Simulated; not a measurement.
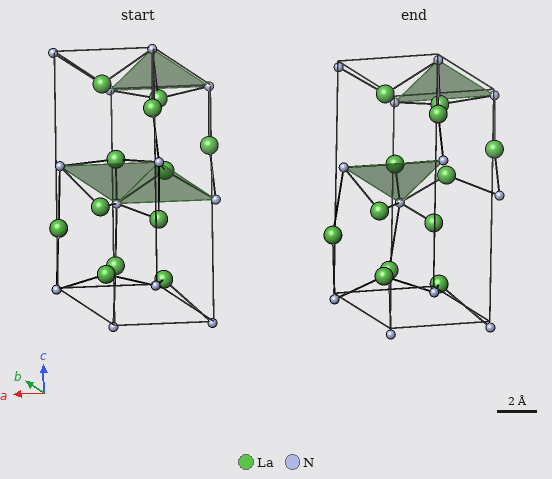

The structure of solid La₅N (a generated structure, set up in P1) (coarse preliminary run) before (left) and after (right) a relaxation, at one scale.

A polyhedral model of the cell of the calculation, reduced to other axes, seen from a free direction. Lengths and directions refer to the drawn axes.

These are results of DFT PBE, scalar-relativistic, plane waves, PAW, not measurements. Set-up: plane-wave cutoff 420 eV; k-point mesh 6 × 6 × 2; occupations gaussian; smearing width 0.2 eV; no spin polarisation; cell and atoms relaxed; force threshold 0.025 eV/Å; at most 60 steps.

**What changed between the two?**

The run was cut off at its time limit before the relaxation converged, so the last structure is only a point on the way. The energy falls by 2.002 eV per cell of the calculation in 2 geometry steps. The largest force component goes from 1.5 to 1.2 eV/Å. The pressure goes from 1.52 to 0.36 GPa. The largest move relative to the cell is that of an N atom, 0.39 Å roughly along [−3 2 1]. Largest moves by element: N 0.39 Å, La 0.26 Å. The volume changes by +1.3 %, with a 5.195 → 5.229 Å (+0.7 %), b 5.315 → 5.348 Å (+0.6 %), c 13.644 → 13.491 Å (−1.1 %), α 88.6° → 92.0°, β 89.3° → 92.4°, γ 61.3° → 62.6°. Some distances before and after: La–N 3.519 → 4.023 Å, La–N 3.607 → 4.016 Å, La–N 3.291 → 2.933 Å, La–La 2.709 → 3.052 Å. Among the angles between lasting bonds that change: La–N–La 164.6° → 149.3°, N–La–N 111.7° → 126.9°, La–N–La 111.7° → 126.9°. The space group stays P1 (No. 1).

The PBE cell relaxation behind this (12 atoms in its input) was stopped at its time limit after 9.7 min of wall time on one thread of Arm Neoverse V1, with a peak memory of 1.1 GiB. Command: `dft run input.yaml --threads 1 --pin off --max-ram 2560MiB --backend cpu --events-out ev --progress --plain --runs-dir out`. The host was shared with other jobs. The program was a development build.
